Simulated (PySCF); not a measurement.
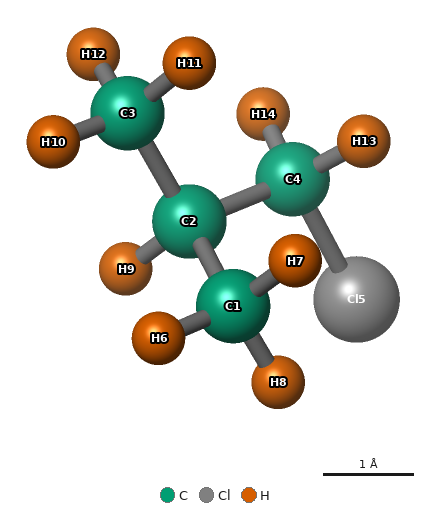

Starting structure of C₄H₉Cl. The picture is a ball-and-stick view, seen from a free direction.

The start comes from GFN2-xTB.

All numbers below come from PBE0-D3(BJ)/def2-SVP geometry optimisation, gas phase (PySCF 2.14.0, density-fitted response routines).

```xyz
14

C     1.2608   -0.6824   -0.1395
C    -0.0204   -0.0497    0.3960
C     0.0249    1.4710    0.2511
C    -1.2411   -0.5858   -0.3437
Cl   -1.4776   -2.3267   -0.0342
H     2.1210   -0.3223    0.4191
H     1.3986   -0.4291   -1.1888
H     1.2181   -1.7647   -0.0474
H    -0.1219   -0.3000    1.4572
H     0.8884    1.8694    0.7775
H     0.1017    1.7517   -0.7972
H    -0.8713    1.9274    0.6650
H    -1.1281   -0.4706   -1.4221
H    -2.1538   -0.0887   -0.0150
```

### Predict the outcome.

Over 3 geometry steps the energy falls by 0.80 kcal/mol. The largest force component goes from 0.65 to 0.0048 eV/Å. H13 moves most after the best rigid fit: 0.053 Å. By element the largest moves are H 0.053 Å, Cl 0.038 Å, C 0.016 Å. Near-neighbour distances that change, for instance: C1–H6 1.087 → 1.100 Å, C2–H9 1.095 → 1.105 Å, C4–Cl5 1.784 → 1.791 Å. The run took of the order of 19 core-seconds on a shared host.

History of the run:

| step | E − E(0), kcal/mol | largest force component, eV/Å |
| --- | --- | --- |
| 0 | 0.00 | 0.6505 |
| 1 | -0.78 | 0.1280 |
| 2 | -0.80 | 0.0160 |
| 3 | -0.80 | 0.0048 |

Final geometry:

```xyz
14

C     1.2708   -0.6898   -0.1299
C    -0.0130   -0.0508    0.3816
C     0.0189    1.4685    0.2433
C    -1.2444   -0.5896   -0.3310
Cl   -1.4869   -2.3443   -0.0669
H     2.1426   -0.3296    0.4369
H     1.4356   -0.4425   -1.1921
H     1.2299   -1.7846   -0.0394
H    -0.1260   -0.3015    1.4514
H     0.8842    1.8902    0.7766
H     0.1046    1.7685   -0.8143
H    -0.8893    1.9363    0.6542
H    -1.1705   -0.4387   -1.4188
H    -2.1571   -0.0926    0.0261
```

After the run, drawn alike:

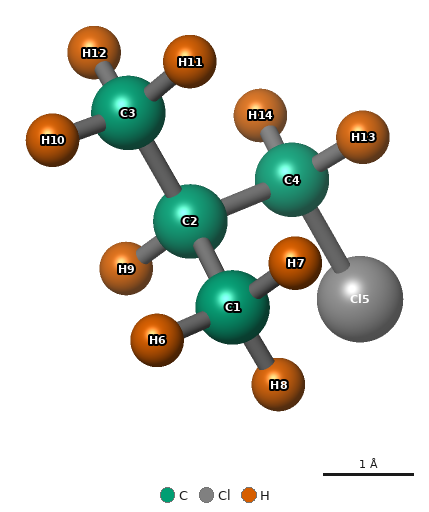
